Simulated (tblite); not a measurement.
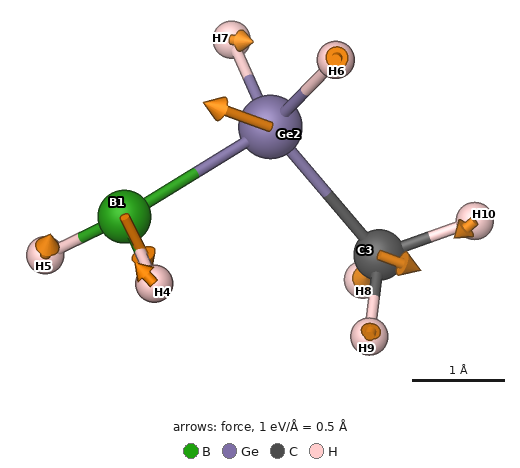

Starting geometry of CH₇BGe with the computed forces as orange arrows. A ball-and-stick model, seen at a tilt.

Level of theory: tblite 0.8.0, GFN2-xTB geometry optimisation, gas phase. 

Q: What follows when this structure is relaxed?

A: It isn't relaxed: the largest force vector, on Ge2, is 1.78 eV/Å. The final displacements have little in common with the starting forces (cosine between the two patterns 0.30). The largest move after the best rigid fit is that of H9, 0.57 Å. Largest moves by element: H 0.57 Å, Ge 0.17 Å, B 0.17 Å, C 0.12 Å. Near-neighbour distances that change, for instance: Ge2–C3 1.938 → 1.982 Å, B1–Ge2 2.045 → 2.003 Å, Ge2–H6 1.539 → 1.508 Å, C3–H10 1.108 → 1.086 Å. Bond angles that change, for instance: H6–Ge2–H7 112.8° → 102.2°, B1–Ge2–H6 106.1° → 115.3°, Ge2–B1–H4 112.6° → 120.8°. Among other motions, groups turn about Ge2–C3 by about 30°. Over 73 geometry steps the energy falls by 8.97 kcal/mol. The run took 0.79 s on 1 thread of Intel(R) Xeon(R) Processor @ 2.50GHz, on a shared host.
